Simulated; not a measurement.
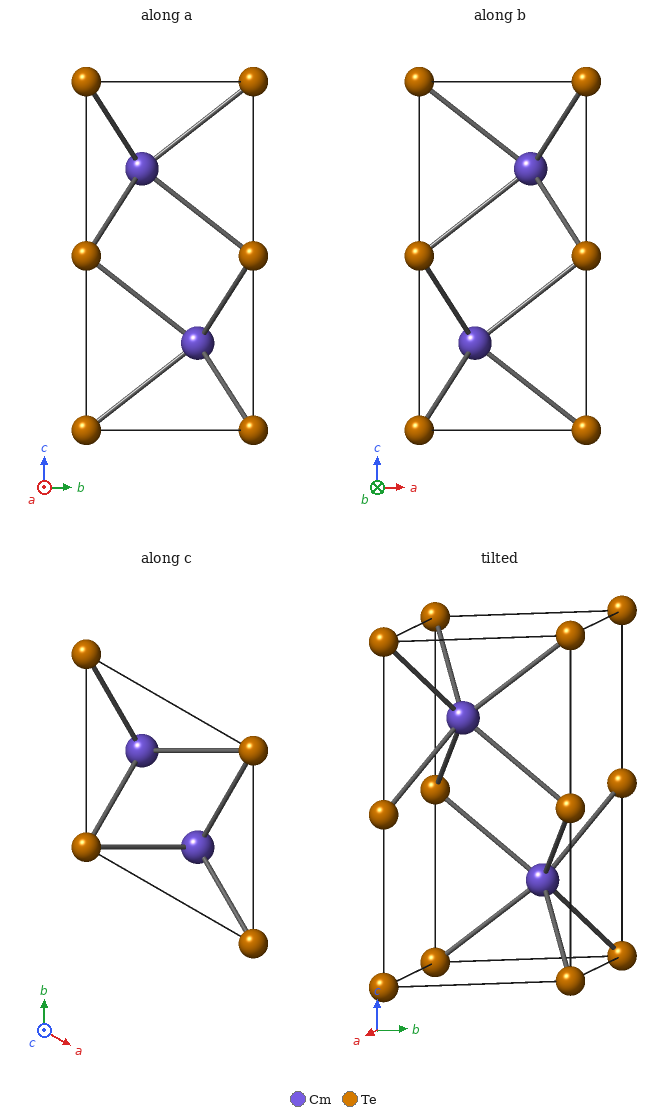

Ball-and-stick representation of a periodic structure, projected along the a axis, along the b axis, along the c axis and slightly off an axis. Atoms at the boundary of the conventional unit cell (the box) are drawn once for each face, edge or corner they touch.

Lattice parameters: a = 4.2225 Å, b = 4.2225 Å, c = 7.6303 Å, α = 90.000°, β = 90.000°, γ = 120.000°.

### Give the atomic positions as a CIF in P1 with every atom of the cell.

```cif
data_structure
_symmetry_space_group_name_H-M 'P 1'
_symmetry_Int_Tables_number 1
_cell_length_a 4.2225
_cell_length_b 4.2225
_cell_length_c 7.6303
_cell_angle_alpha 90.000
_cell_angle_beta 90.000
_cell_angle_gamma 120.000
_cell_volume 117.82
loop_
_atom_site_label
_atom_site_type_symbol
_atom_site_fract_x
_atom_site_fract_y
_atom_site_fract_z
_atom_site_occupancy
Cm1 Cm 0.3333 0.6667 0.2500 1
Cm2 Cm 0.6667 0.3333 0.7500 1
Te1 Te 0.0000 0.0000 0.0000 1
Te2 Te 0.0000 0.0000 0.5000 1
```

The structure was taken from a structure type filled with these elements by a generator (whether the compound takes this form wasn't checked). It was relaxed at fixed volume with the program, DFT PBEsol, scalar-relativistic, plane waves, PAW.

The PBEsol fixed-volume relaxation behind this (4 atoms in its input) took 29 s on 4 threads (processor not recorded). The program was a development build.
